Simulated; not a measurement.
**Run report: LaBi, single-point calculation**

The run: single-point calculation of LaBi (F-43m, 2 atoms in the cell). Method and program: DFT, PBEsol, all-electron LAPW, scalar-relativistic, no spin polarisation.

Its volume is 0.60 times that of the source entry. It belongs to a series of runs on one base structure; here: volume scaled by 0.6, LAPW. Figures and captions count atoms from 1; the log counts them from 0 in places.

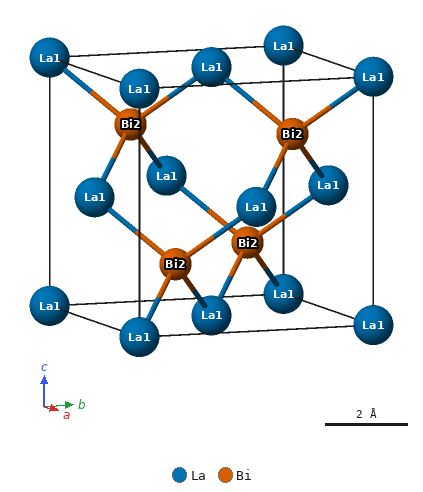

Fig. 1: The input geometry (ball-and-stick view of the cell 4 times as large as that of the calculation, set on its symmetry axes, seen slightly off an axis; atoms are numbered from 1 in the order of the input). An atom can appear more than once, as a periodic image. Near neighbours in the periodic cell (some may lie outside the picture): La has 4 Bi at 2.66 Å; Bi has 4 La at 2.66 Å.

The input:
```yaml
crystal:
  lattice:
    - [0.0, 3.0772753666, 3.0772753666]
    - [3.0772753666, 0.0, 3.0772753666]
    - [3.0772753666, 3.0772753666, 0.0]
  atoms:
    - { symbol: La, position: [0.0, 0.0, 0.0] }
    - { symbol: Bi, position: [0.25, 0.25, 0.25] }
kpoints:
  mp_grid: { grid: [11, 11, 11] }
scf:
  occupations: { method: fermi_dirac, width: 0.1 }
hamiltonian:
  xc: pbesol
  pseudopotentials: { kind: all_electron, lapw: { basis_error: 0.001 } }
output:
  forces: true
  stress: true
  eigenvalues: true
  populations: true
```

Hardware: 1 thread of Arm Neoverse V2, 112 GiB of memory available, shared host.

Launched with:
```bash
dft run input.yaml --threads 1 --pin off --max-ram 2048MiB --backend cpu --events-out ev --progress --plain --runs-dir out
```

The program's output:
```
La: projections on atomic orbitals take those of the free atom 1s2 2s2 2p6 3s2 3p6 3d10 4s2 4p6 4d10 4f0 5s2 5p6 5d1 6s2, of charge +0.00 (hamiltonian.pseudopotentials.projection_atoms)
Bi: projections on atomic orbitals take those of the free atom 1s2 2s2 2p6 3s2 3p6 3d10 4s2 4p6 4d10 4f14 5s2 5p6 5d10 6s2 6p3, of charge +0.00 (hamiltonian.pseudopotentials.projection_atoms)
LAPW: plane waves up to 8.519 Å⁻¹, error target 1.0e-3 eV per atom; small_component_spin mean_spin; La in spheres of 1.284 Å, 29 of its electrons in bands, Dirac shells []; Bi in spheres of 1.381 Å, 37 of its electrons in bands, Dirac shells [] (how accurate: hamiltonian.pseudopotentials.lapw.basis_error, Limitations)
Engine: dft, aarch64-unknown-linux-gnu
Pseudopotentials: kind: all_electron
Pseudopotential: La, LAPW, valence charge 29, lapw/all_electron/scalar/gaussian/La, Koelling and Harmon's equation, gaussian nucleus
Pseudopotential: Bi, LAPW, valence charge 37, lapw/all_electron/scalar/gaussian/Bi, Koelling and Harmon's equation, gaussian nucleus
Functional definition: PBEsol
  exchange = pbesol_x
  correlation = pbesol_c
Crystal: 2 atoms, lattice volume = 58.281 Å³
Basis set: ecut = 276.53517108489007 eV, 609 PW (Γ), exchange–correlation at level 2
Bands: 40, of which v1, the nominal top of the filled ones, is band 33 counted from 1 (32 counted from 0)
Symmetry: 24 space group operations
Space group: F-43m (ITA 216), of the structure as read, at distance tolerance 3.9e-5 Å
k-points: 56 of 1331 (time reversal used)
Non-local potential: La, projectors of the file, none
Non-local potential: Bi, projectors of the file, none
Initial density: superposition of atomic densities (chi_scale 0.1, normalization cell, long waves kept (reshape's long-wave potential 0.00 eV rms))
Initial wavefunctions: plane waves of lowest kinetic energy (no species holds an atomic orbital)
Functional: x = pbesol(κ = 0.804, μ = 0.12345679012345678), c = pbesol(β = 0.046)
iter 1 solved again at ethr=1.49e-3 eV; its pass at ethr=1.00e-1 eV (dr2=9.84e-1 eV) is discarded
SCF iter   1: F=—  HF=-816568.455559 eV  |F-HF|=—  |Δ(HF+E_count)|=         —  Δρ=2.77e-2  dr2=9.87e-1  ethr=1.49e-3  ⟨swp⟩=2.0  Hψ=14169  notcnv=0
preconditioner: auto → none  [insulator: Δε(μ)=0.693 eV  Ē_g=16.828 eV  σ=0.100 eV  W_gap=0.94  n_scr=14 (ndim 8)  ℏωp=23.8 eV  f_vac=0.022  D(μ)=0.11/eV (n_scr^D=0)  ε∞_Penn≈3.0]
iter 2 solved again at ethr=1.16e-4 eV; its pass at ethr=1.49e-3 eV (dr2=7.67e-2 eV) is discarded
SCF iter   2: F=—  HF=-816568.118160 eV  |F-HF|=—  |Δ(HF+E_count)|=   3.37e-1  Δρ=8.32e-3  dr2=7.66e-2  ethr=1.16e-4  ⟨swp⟩=2.0  Hψ=11746  notcnv=0
SCF iter   3: F=—  HF=-816568.090772 eV  |F-HF|=—  |Δ(HF+E_count)|=   2.74e-2  Δρ=3.07e-3  dr2=8.74e-3  ethr=1.16e-4  ⟨swp⟩=2.6  Hψ=7034  notcnv=0
SCF iter   4: F=—  HF=-816568.087463 eV  |F-HF|=—  |Δ(HF+E_count)|=         —  Δρ=8.43e-4  dr2=4.75e-4  ethr=1.32e-5  ⟨swp⟩=3.0  Hψ=6794  notcnv=0
the basis was enlarged: its passes take 236.7 KiB over the memory plan, 1 of 1 planned eigensolver slots
SCF iter   5: F=—  HF=-816568.087511 eV  |F-HF|=—  |Δ(HF+E_count)|=   4.84e-5  Δρ=2.21e-4  dr2=1.52e-5  ethr=7.19e-7  ⟨swp⟩=2.0  Hψ=6638  notcnv=0
SCF iter   6: F=—  HF=-816568.087512 eV  |F-HF|=—  |Δ(HF+E_count)|=   3.68e-7  Δρ=4.79e-5  dr2=1.01e-6  ethr=2.30e-8  ⟨swp⟩=3.0  Hψ=6836  notcnv=0
SCF iter   7: F=-816568.087512 eV  HF=-816568.087512 eV  |F-HF|=2.39e-8  |Δ(HF+E_count)|=   3.05e-7  Δρ=1.02e-5  dr2=3.74e-8  ethr=1.53e-9  ⟨swp⟩=3.0  Hψ=6782  notcnv=0
SCF 1 converged in 7 iterations: F = -816568.087512 eV  dr2 = 3.74e-8
```

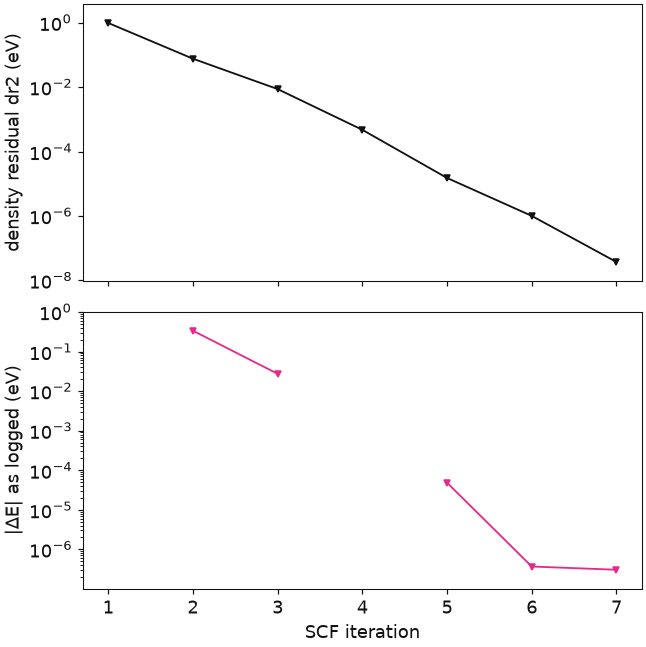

Fig. 2: Convergence of the self-consistent field: density residual dr2 and size of the energy change against the SCF iteration. The residual falls at every step.

```
SCF converged after 7 iterations
Free energy (F): -816568.087512 eV
Harris-Foulkes:  -816568.087512 eV  (|F-HF|=2.39e-8)
Internal energy: -816568.069417 eV  (E = F + TS)
E sigma→0 (E₀):  -816568.078464 eV
Entropy (-TS):   -0.018095 eV (-9.048 meV/atom)
Fermi energy:    17.218873 eV
--- Per-component energies (eV) ---
  E_band       = -4834.100625
  E_kinetic    = 924550.543867
  E_xc         = -16120.474017
  E_electrostatic = -1724998.139267  (all electrons and nuclei)
  E_smearing   = -0.018095  (= −TS)
  E_closure    = 0.000000  (closes the sum)
  E_atoms      = -816561.274267  (free atoms, spherical and without spin; not in F)
  Σ components = -816568.087512   (vs F -816568.087512, Δ=0.00e0)
  Basis errors (estimates in eV, not in F): energy 5.0e-4 per atom: plane waves 4.6e-4 (2.7e-4 summed), levels above the bands 2.0e-14, relativity 2.8e-8, radial functions 4.2e-5, core shells 9.3e-7; eigenvalues (radial functions only) 7.6e-7; not estimated: angular momenta, meshes, grids; target (lapw.basis_error) 1.0e-3; muffin-tin radii La 1.284 Å, Bi 1.381 Å
--- Forces (eV/Å), atoms counted from 1 ---
  atom   1  La     0.00000000    -0.00000000     0.00000000
  atom   2  Bi    -0.00000000     0.00000000     0.00000000
  max |Σ_I F_I| component: 1.94e-16 eV/Å
--- Stress (GPa, compression-positive) ---
       46.144708      -0.000000      -0.000000
       -0.000000      46.144708       0.000000
       -0.000000       0.000000      46.144708
  P = ⅓ Tr σ = 46.1447 GPa (461.447 kbar)
--- Band table (eV; the first three rows and the last of 56) ---
  k-point 0: bands = ["-240.7571", "-174.4641", "-174.4641", "-174.4641", "-135.6341", "-130.6915", "-130.6914", "-130.6914", "-130.6914", "-130.6914", "-130.6914", "-130.6914", "-78.6571", "-78.6571", "-78.6468", "-78.6468", "-78.6468", "-73.8668", "-73.8668", "-73.8668", "-15.1549", "-5.7102", "-5.7102", "-5.7102", "-5.4098", "-5.4098", "1.3682", "1.3682", "1.3682", "5.9288", "14.5884", "14.5884", "14.5884", "17.8839", "19.4903", "19.4903", "19.6386", "19.6386", "19.6386", "20.0524"]
  k-point 1: bands = ["-240.7571", "-174.4641", "-174.4641", "-174.4641", "-135.6341", "-130.6915", "-130.6914", "-130.6914", "-130.6914", "-130.6914", "-130.6914", "-130.6914", "-78.6571", "-78.6571", "-78.6468", "-78.6468", "-78.6468", "-73.8668", "-73.8668", "-73.8668", "-15.1511", "-5.7060", "-5.7060", "-5.6910", "-5.4100", "-5.4100", "1.2151", "1.3508", "1.3508", "6.0856", "14.4647", "14.6538", "14.6538", "18.1535", "19.2646", "19.2646", "19.6188", "19.8073", "19.8073", "20.0540"]
  k-point 2: bands = ["-240.7571", "-174.4641", "-174.4641", "-174.4641", "-135.6341", "-130.6915", "-130.6914", "-130.6914", "-130.6914", "-130.6914", "-130.6914", "-130.6914", "-78.6571", "-78.6571", "-78.6468", "-78.6468", "-78.6467", "-73.8668", "-73.8668", "-73.8668", "-15.1408", "-5.6949", "-5.6949", "-5.6371", "-5.4102", "-5.4102", "0.8405", "1.3045", "1.3045", "6.4580", "14.2967", "14.8211", "14.8211", "18.6465", "19.0371", "19.0371", "19.6035", "19.9218", "19.9218", "20.0585"]
  k-point 55: bands = ["-240.7571", "-174.4641", "-174.4641", "-174.4641", "-135.6341", "-130.6915", "-130.6914", "-130.6914", "-130.6914", "-130.6914", "-130.6914", "-130.6914", "-78.6571", "-78.6571", "-78.6467", "-78.6467", "-78.6467", "-73.8669", "-73.8668", "-73.8668", "-15.0913", "-5.6174", "-5.6105", "-5.4255", "-5.4073", "-5.3805", "-0.2152", "0.7766", "0.8782", "7.9366", "14.4371", "15.2667", "16.9985", "17.4253", "19.5220", "19.6952", "19.8357", "20.0038", "20.0278", "20.0524"]
--- Löwdin populations: 2 sites ---
  site symbol       q [e]
     0     La     57.2563
     1     Bi     82.7021
  spilling = 0.000297 (of n_electrons = 140.000000)
```

File populations.tsv:
```
# site	symbol	l	j	q
# orbitals = lowdin
# n_electrons = 140.000000
# spilling = 0.000297
# projection_atom_La: 1s2 2s2 2p6 3s2 3p6 3d10 4s2 4p6 4d10 4f0 5s2 5p6 5d1 6s2
# projection_atom_Bi: 1s2 2s2 2p6 3s2 3p6 3d10 4s2 4p6 4d10 4f14 5s2 5p6 5d10 6s2 6p3
0	La	0_1S	-	1.999999
0	La	0_2S	-	1.999955
0	La	0_3S	-	1.999380
0	La	0_4S	-	1.993089
0	La	0_5S	-	1.894807
0	La	0_6S	-	0.434704
0	La	1_2P	-	6.000000
0	La	1_3P	-	5.999982
0	La	1_4P	-	5.998931
0	La	1_5P	-	5.848462
0	La	2_3D	-	9.999998
0	La	2_4D	-	9.999615
0	La	2_5D	-	2.824222
0	La	3_4F	-	0.263130
1	Bi	0_1S	-	1.999999
1	Bi	0_2S	-	1.999967
1	Bi	0_3S	-	1.999599
1	Bi	0_4S	-	1.996295
1	Bi	0_5S	-	1.961872
1	Bi	0_6S	-	1.444603
1	Bi	1_2P	-	6.000000
1	Bi	1_3P	-	5.999995
1	Bi	1_4P	-	5.999718
1	Bi	1_5P	-	5.982139
1	Bi	1_6P	-	3.374557
1	Bi	2_3D	-	10.000000
1	Bi	2_4D	-	9.999978
1	Bi	2_5D	-	9.943373
1	Bi	3_4F	-	13.999989
```

Key numbers:

| quantity | value |
| --- | --- |
| outcome | converged |
| space group (tolerance 0.01 Å) | F-43m (216) |
| electrons in bands (core shells apart) | 66 |
| free energy | −816568.0875 eV |
| Fermi energy | 17.219 eV |
| pressure | 46.14 GPa |
| largest force (length of the vector) | under 0.001 eV/Å |
| wall time | 46 s |
| peak memory | 0.42 GiB |

Remarks:

Spin–orbit coupling is left out, which matters for Bi. The cell is under a pressure of 46 GPa at this level, so it is not at its equilibrium volume.
